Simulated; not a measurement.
The plutonium ion Pu¹⁵⁺; electrons: [Xe] 4f14 5d10 6s1. The calculation used the in-house radial solver at this level: scalar-relativistic Kohn-Sham, r2SCAN, spin-unpolarised, spherical densities, finite nucleus.

```
Z 94
configuration [Xe] 4f14 5d10 6s1 6p0 7s0 5f0
relativity scalar-relativistic
functional r2scan,r2scan
spin unpolarised
nucleus finite rms 5.8948 fm
c 137.035999084
```

Wanted: the number of electrons inside radius r (solid) and the radial density 4πr²ρ (dashed).

The count levels off at 79 electrons. Half of them lie within 0.280 bohr, 90 % within 0.810 bohr and 99 % within 1.32 bohr. The radial density has minima at 0.0167, 0.0726 and 0.202 bohr, where the count stands at 1.8, 10.8 and 30.1; these part the shells that the density resolves.

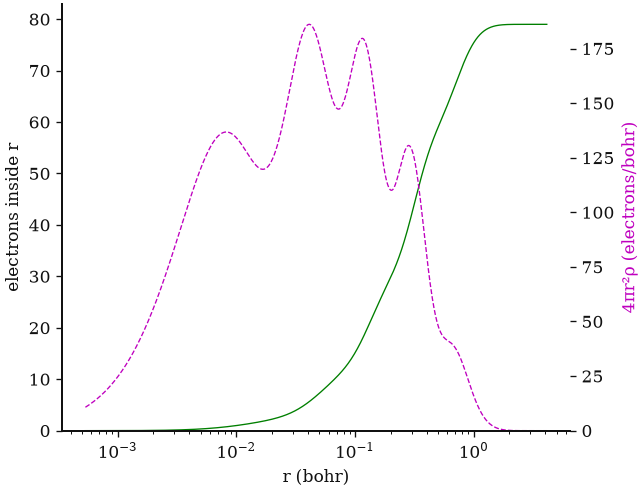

Run time: the run behind this took 0.15 s (wall time) on one thread (processor not recorded).
